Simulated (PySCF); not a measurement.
# C₃H₇BCl₂Se: a tour of settings

Which settings matter for C₃H₇BCl₂Se (`CC[Se]CB(Cl)Cl`), and how do bad ones show?

Computed with PySCF 2.14.0, with density-fitted response routines of our own, on a single molecule in the gas phase. Atoms count from 0, in the outputs and in this text.

## (1) The molecule as given

14 atoms, charge 0, multiplicity 1; geometry from: GFN2-xTB.

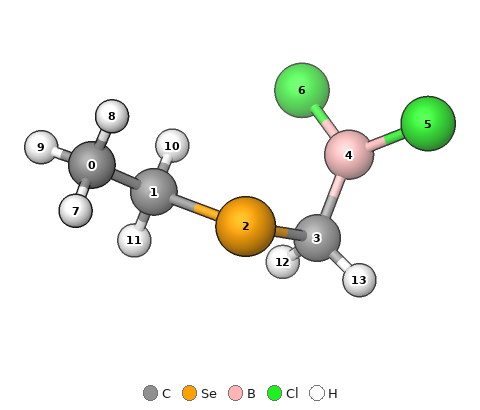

The starting geometry (carbon grey, selenium orange, boron pink, chlorine green, hydrogen white), atoms numbered.

## (2) Nuclear shieldings: PBE0/pcSseg-1

What the job is given:

```
{"job": {"kind": "nmr", "xc": "PBE0", "basis": "pcSseg-1"}, "charge": 0, "multiplicity": 1}
C     -2.332819     0.733008     0.048411
C     -1.040792     0.118127    -0.452860
Se    -0.128650    -0.867522     1.004576
C      1.605203    -1.214092     0.064595
B      2.419571     0.102892     0.315398
Cl     3.364205     0.289253     1.740770
Cl     2.296181     1.433722    -0.775831
H     -3.000515    -0.034974     0.436391
H     -2.131711     1.447448     0.844205
H     -2.834820     1.252660    -0.765304
H     -0.347313     0.883133    -0.802336
H     -1.225891    -0.598360    -1.255074
H      1.345475    -1.441929    -0.968077
H      2.011197    -2.103839     0.542970
```

Level: GIAO PBE0/pcSseg-1 NMR shielding, non-relativistic, gas phase.

Started as:

```sh
OMP_NUM_THREADS=1 python probes_run.py task.json out
```

One launch serves the whole session: the jobs run in the order shown.

The log of the run:

```text
coarse grid: 57992 points
cycle   1  E = -3464.3054041328  dE = -3.666e-01  |g| = 7.418e-01  |ddm| = 3.485e+00
cycle   2  E = -3464.3047678136  dE =  6.363e-04  |g| = 5.466e-01  |ddm| = 6.747e-01
cycle   3  E = -3464.3437744148  dE = -3.901e-02  |g| = 1.346e-01  |ddm| = 4.777e-01
cycle   4  E = -3464.3477452320  dE = -3.971e-03  |g| = 3.613e-02  |ddm| = 1.635e-01
cycle   5  E = -3464.3480935889  dE = -3.484e-04  |g| = 8.568e-03  |ddm| = 4.013e-02
cycle   6  E = -3464.3481127110  dE = -1.912e-05  |g| = 1.771e-03  |ddm| = 9.459e-03
cycle   7  E = -3464.3481134676  dE = -7.567e-07  |g| = 7.334e-04  |ddm| = 2.506e-03
final grid: 119008 points
cycle   8  E = -3464.3480780682  dE =  9.143e-08  |g| = 1.031e-03  |ddm| = 2.002e-03
cycle   9  E = -3464.3480777377  dE =  3.305e-07  |g| = 1.530e-03  |ddm| = 2.352e-03
cycle  10  E = -3464.3480783302  dE = -5.925e-07  |g| = 1.113e-04  |ddm| = 1.464e-03
cycle  11  E = -3464.3480783334  dE = -3.187e-09  |g| = 8.421e-06  |ddm| = 1.003e-04
cycle  12  E = -3464.3480783334  dE = -1.819e-11  |g| = 3.946e-06  |ddm| = 1.234e-05
converged SCF energy = -3464.3480783334

GIAO shielding tensors (ppm)
atom      isotropic    diamagn.    paramagn.     s11        s22        s33       span
  0 C      172.458     245.653     -73.195    159.918    167.640    189.815     29.897
  1 C      152.771     249.656     -96.884    119.199    164.108    175.007     55.808
  2 Se    1620.576    3000.257   -1379.681   1266.538   1461.092   2134.100    867.562
  3 C      158.680     251.334     -92.654    153.277    159.297    163.466     10.188
  4 B       48.855     188.885    -140.030     15.144     40.293     91.128     75.984
  5 Cl     725.459    1146.448    -420.989    492.738    796.800    886.839    394.101
  6 Cl     710.752    1148.107    -437.355    482.538    764.003    885.715    403.177
  7 H       30.480      28.824       1.656     25.226     28.789     37.425     12.200
  8 H       30.418      29.319       1.099     25.357     29.473     36.423     11.067
  9 H       30.186      27.704       2.482     25.040     26.805     38.714     13.674
 10 H       28.760      32.242      -3.482     20.861     30.657     34.763     13.901
 11 H       28.914      31.589      -2.675     23.039     27.544     36.160     13.120
 12 H       29.672      31.150      -1.477     24.985     27.617     36.415     11.430
 13 H       29.557      30.003      -0.446     23.885     27.142     37.644     13.760
```

Run time: 38 s. Hardware: 1 thread of Intel Xeon Platinum 8375C at 2.90GHz, shared host; peak memory 0.94 GiB.

The references, computed at this level on geometries of the same kind, shield at (ppm): ¹H TMS 31.72, ¹³C TMS 186.9, ¹¹B BF3·OEt2 100.1, ⁷⁷Se Me2Se 1758, ³⁵Cl HCl 950. Their shielding less the atom's gives the shift. The references are single molecules in the gas phase. Atoms listed in one row are averaged.

```csv
atoms,environment,σ (ppm),δ (ppm)
C1,sp3 CH2 bonded to Se,152.8,34.2
C3,sp3 CH2 bonded to B and Se,158.7,28.2
C0,methyl carbon,172.5,14.5
"H10, H11",hydrogen on an sp3 CH2 bonded to Se,28.84,2.88
"H12, H13",hydrogen on an sp3 CH2 bonded to B and Se,29.61,2.10
"H7, H8, H9",hydrogen on a methyl carbon,30.36,1.36
Se2,selenium bonded to 2 C,1621,138
B4,"boron bonded to C, 2 Cl",48.9,51.2
"Cl5, Cl6",chlorine bonded to B,718,232
```

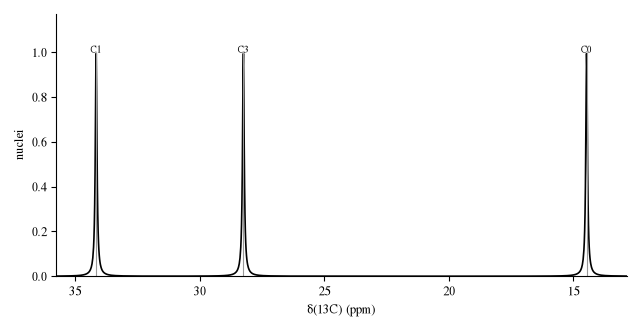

¹³C lines at the computed shifts, without couplings. Lines are broadened to a width of 0.08 ppm (Lorentzian).

The run also stored atomic charges by several schemes (e):

```csv
atoms,Mulliken,IAO,Hirshfeld,ESP fit
C0,-0.27,-0.42,-0.12,-0.24
C1,-0.33,-0.35,-0.08,-0.08
Se2,-0.13,0.16,0.06,-0.16
C3,-0.44,-0.51,-0.17,-0.19
B4,0.47,0.12,0.14,0.17
"Cl5, Cl6",-0.17,-0.05,-0.06,-0.11
```

Mulliken charges:

C0 -0.27; C1 -0.33; Se2 -0.13; C3 -0.44; B4 0.47; Cl5 -0.17; Cl6 -0.18; H7 0.12; H8 0.13; H9 0.13; H10 0.17; H11 0.15; H12 0.16; H13 0.17

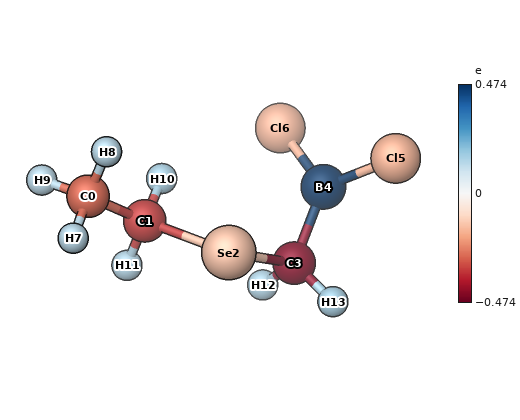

Mulliken charges, as colours on the atoms.

Mayer bond orders: C0–C1 1.05, C1–Se2 1.00, Se2–C3 0.99, C3–B4 0.96, B4–Cl5 1.18, B4–Cl6 1.15.

## (3) Ultraviolet spectrum: PBE0/def2-SVPD

The job, as its differences from that of step 2:

```diff
@@ -1,2 +1,2 @@
-{"job": {"kind": "nmr", "xc": "PBE0", "basis": "pcSseg-1"}, "charge": 0, "multiplicity": 1}
+{"job": {"kind": "uv", "xc": "PBE0", "basis": "def2-SVPD", "nstates": 6, "ntriplets": 2}, "charge": 0, "multiplicity": 1}
 C     -2.332819     0.733008     0.048411
```

Method: TDDFT PBE0/def2-SVPD, vertical, gas phase, core orbitals frozen in the response.

The log of the run:

```text
coarse grid: 57992 points
cycle   1  E = -3463.9725253644  dE = -3.084e-01  |g| = 3.375e-01  |ddm| = 4.946e+00
cycle   2  E = -3463.9738765800  dE = -1.351e-03  |g| = 3.370e-01  |ddm| = 9.228e-01
cycle   3  E = -3464.0014695712  dE = -2.759e-02  |g| = 5.003e-02  |ddm| = 4.599e-01
cycle   4  E = -3464.0020681687  dE = -5.986e-04  |g| = 2.340e-02  |ddm| = 9.681e-02
cycle   5  E = -3464.0022159132  dE = -1.477e-04  |g| = 6.497e-03  |ddm| = 3.607e-02
cycle   6  E = -3464.0022273741  dE = -1.146e-05  |g| = 1.776e-03  |ddm| = 1.041e-02
cycle   7  E = -3464.0022281291  dE = -7.550e-07  |g| = 4.439e-04  |ddm| = 3.095e-03
final grid: 119008 points
cycle   8  E = -3464.0021735153  dE = -4.291e-08  |g| = 5.976e-04  |ddm| = 7.056e-03
cycle   9  E = -3464.0021734217  dE =  9.367e-08  |g| = 8.432e-04  |ddm| = 1.923e-03
cycle  10  E = -3464.0021736011  dE = -1.794e-07  |g| = 7.562e-05  |ddm| = 1.107e-03
cycle  11  E = -3464.0021736027  dE = -1.587e-09  |g| = 8.386e-06  |ddm| = 1.046e-04
cycle  12  E = -3464.0021736027  dE = -1.910e-11  |g| = 5.400e-06  |ddm| = 2.203e-05
converged SCF energy = -3464.0021736027

Static polarisability (au): isotropic 108.151, principal 87.543 105.769 131.141

Singlet excitations
state   eV       nm        f      main configurations
  1   3.7587    329.9   0.04448   H->L 0.97
  2   4.9964    248.1   0.02569   H->L+1 0.92
  3   5.6556    219.2   0.01267   H->L+2 0.92
  4   5.8977    210.2   0.01426   H->L+3 0.87
  5   5.9759    207.5   0.03145   H-1->L 0.57, H-2->L 0.28
  6   6.0453    205.1   0.03356   H-2->L 0.69, H-1->L 0.21

Triplet excitations (Tamm-Dancoff, eV): 3.2447 4.5738
```

It took 53 s on 1 thread of Intel Xeon Platinum 8375C at 2.90GHz, shared host; peak memory 1 GiB.

Frontier orbitals and where they lie:

```csv
orbital,eV,atoms
HOMO−3,-9.32,"Cl6 30 %, Se2 16 %, Cl5 12 %"
HOMO−2,-9.01,"Cl5 61 %, Cl6 26 %, C3 4 %"
HOMO−1,-8.67,"Se2 45 %, C1 15 %, C3 13 %"
HOMO,-6.43,"Se2 68 %, C3 9 %, C1 9 %"
LUMO,-1.45,"B4 36 %, Se2 21 %, Cl6 14 %"
LUMO+1,-0.04,"Se2 46 %, C1 10 %, C3 9 %"
LUMO+2,0.21,"B4 27 %, Se2 20 %, Cl6 13 %"
```

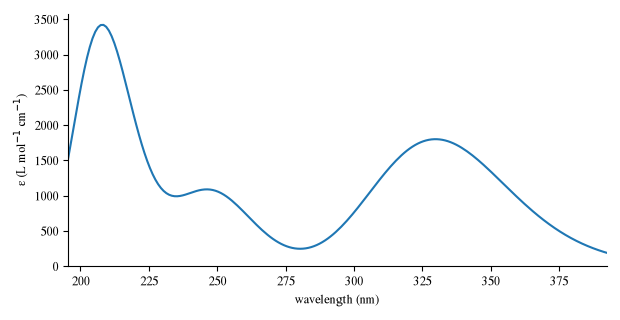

Absorption spectrum: each of the 6 states is a Gaussian band of 0.4 eV half-width at 1/e. Beyond the last state computed it falls off for lack of states.

Further results of this job:

```csv
property,computed
dipole moment (D),2.08
polarisability (Å³),16.03
HOMO–LUMO gap (eV),4.98
−ε(HOMO) (eV),6.43
```

## (4) Shielding tensors: PW91/6-311G**

The job, as its differences from that of step 3:

```diff
@@ -1,2 +1,2 @@
-{"job": {"kind": "uv", "xc": "PBE0", "basis": "def2-SVPD", "nstates": 6, "ntriplets": 2}, "charge": 0, "multiplicity": 1}
+{"job": {"kind": "nmr", "xc": "PW91", "basis": "6-311G**", "pop": false, "scf": {"aux": "def2-qzvpp-jkfit"}}, "charge": 0, "multiplicity": 1}
 C     -2.332819     0.733008     0.048411
```

With the program's defaults for keys left out, this is: GIAO PW91/6-311G** NMR shielding, non-relativistic, gas phase.

The log of the run:

```text
final grid: 119008 points
cycle   1  E = -3465.3944382668  dE = -2.359e+00  |g| = 2.084e+00  |ddm| = 3.218e+00
cycle   2  E = -3465.2506840779  dE =  1.438e-01  |g| = 1.348e+00  |ddm| = 1.240e+00
cycle   3  E = -3465.3328922908  dE = -8.221e-02  |g| = 9.057e-01  |ddm| = 1.476e+00
cycle   4  E = -3465.4893770312  dE = -1.565e-01  |g| = 2.368e-01  |ddm| = 9.882e-01
cycle   5  E = -3465.5066121187  dE = -1.724e-02  |g| = 5.666e-02  |ddm| = 2.997e-01
cycle   6  E = -3465.5072292575  dE = -6.171e-04  |g| = 2.678e-02  |ddm| = 7.316e-02
cycle   7  E = -3465.5074018207  dE = -1.726e-04  |g| = 1.111e-02  |ddm| = 3.367e-02
cycle   8  E = -3465.5074342272  dE = -3.241e-05  |g| = 1.345e-03  |ddm| = 9.837e-03
cycle   9  E = -3465.5074346331  dE = -4.059e-07  |g| = 5.364e-04  |ddm| = 1.697e-03
cycle  10  E = -3465.5074347101  dE = -7.700e-08  |g| = 1.456e-04  |ddm| = 7.424e-04
cycle  11  E = -3465.5074347157  dE = -5.602e-09  |g| = 2.474e-05  |ddm| = 1.810e-04
cycle  12  E = -3465.5074347158  dE = -1.428e-10  |g| = 1.092e-05  |ddm| = 3.877e-05
converged SCF energy = -3465.5074347158

GIAO shielding tensors (ppm)
atom      isotropic    diamagn.    paramagn.     s11        s22        s33       span
  0 C      171.185     244.373     -73.188    157.651    165.962    189.943     32.291
  1 C      146.826     248.487    -101.661    111.647    157.070    171.761     60.114
  2 Se    1483.610    2998.830   -1515.220   1149.291   1347.288   1954.250    804.959
  3 C      153.460     247.306     -93.846    148.308    151.931    160.140     11.832
  4 B       50.346     195.454    -145.107     19.210     43.283     88.545     69.335
  5 Cl     709.896    1146.099    -436.203    485.361    781.484    862.844    377.483
  6 Cl     691.073    1147.989    -456.915    472.310    737.110    863.800    391.490
  7 H       30.762      29.071       1.691     25.868     29.178     37.241     11.373
  8 H       30.680      29.391       1.289     26.006     29.743     36.291     10.285
  9 H       30.496      28.463       2.033     25.647     27.399     38.443     12.796
 10 H       28.934      32.335      -3.401     21.618     31.051     34.134     12.516
 11 H       29.023      31.530      -2.508     23.501     27.879     35.688     12.188
 12 H       29.974      30.617      -0.643     25.703     28.147     36.071     10.368
 13 H       29.848      29.818       0.030     24.516     27.815     37.214     12.698
```

Run time: 47 s. Hardware: 1 thread of Intel Xeon Platinum 8375C at 2.90GHz, shared host; peak memory 0.79 GiB.

This run: σ C1 146.8, C3 153.5, C0 171.2, Se2 1484, H10 28.98, H12 29.91 ppm (means over like atoms).

[end of part 1 of 2]
